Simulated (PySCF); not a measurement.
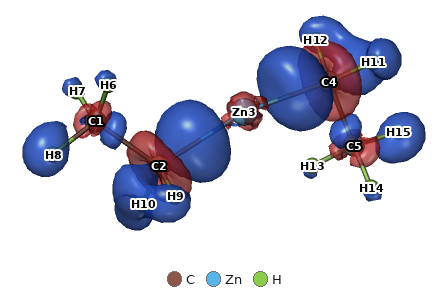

Figure. C$_{4}$H$_{10}$Zn, SMILES `CC[Zn]CC`. Fukui function f⁻ = ρ(N) − ρ(N−1) at fixed geometry, surfaces at ±0.03 e/Å³ (blue positive, red negative).

Level of theory: PBE0/def2-SVPD (PySCF), at a geometry from GFN2-xTB. No frequency check shows the geometry to be a minimum. GFN2-xTB bond lengths at metals and heavier atoms can be off by up to 0.1 Å and shapes distorted, which carries into these values.

Cartesian coordinates (Å):

```
C1      -3.0070    0.1279   -0.3488
C2      -1.8425   -0.7053    0.1879
Zn3      0.0159    0.2217    0.1451
C4       2.0375    0.6114   -0.0933
C5       2.7666   -0.7288   -0.2020
H6      -3.1719    1.0149    0.2601
H7      -2.8281    0.4477   -1.3741
H8      -3.9297   -0.4575   -0.3403
H9      -2.0881   -1.0281    1.2013
H10     -1.7654   -1.6165   -0.4112
H11      2.4646    1.1764    0.7353
H12      2.2338    1.1910   -0.9962
H13      2.3975   -1.3155   -1.0435
H14      2.6449   -1.3208    0.7050
H15      3.8373   -0.5731   -0.3535
```

Question: Which atoms respond most to the removal of an electron?

Answer: f⁻ (Hirshfeld-condensed) is largest on Zn3 (0.18), C4 (0.14) and C2 (0.13); the vertical ionisation energy is 8.22 eV (the stability of the cation's solution wasn't checked). Condensed values hint at sites of electrophilic attack but needn't mark the atom that reacts. Shares this close don't rank the sites. Orbital relaxation makes it negative in places (0.20 e in all).

| atom | f⁻ | charge |
| --- | --- | --- |
| C1 | +0.04 | −0.13 |
| C2 | +0.13 | −0.21 |
| Zn3 | +0.18 | +0.46 |
| C4 | +0.14 | −0.22 |
| C5 | +0.04 | −0.13 |
| H6 | +0.03 | +0.03 |
| H7 | +0.03 | +0.03 |
| H8 | +0.06 | +0.03 |
| H9 | +0.06 | +0.01 |
| H10 | +0.06 | +0.01 |
| H11 | +0.06 | +0.01 |
| H12 | +0.06 | +0.01 |
| H13 | +0.03 | +0.03 |
| H14 | +0.03 | +0.03 |
| H15 | +0.06 | +0.03 |

Run time: 6.1 min on 1 thread of Arm Neoverse N1, on a shared host, peak memory 1 GiB.
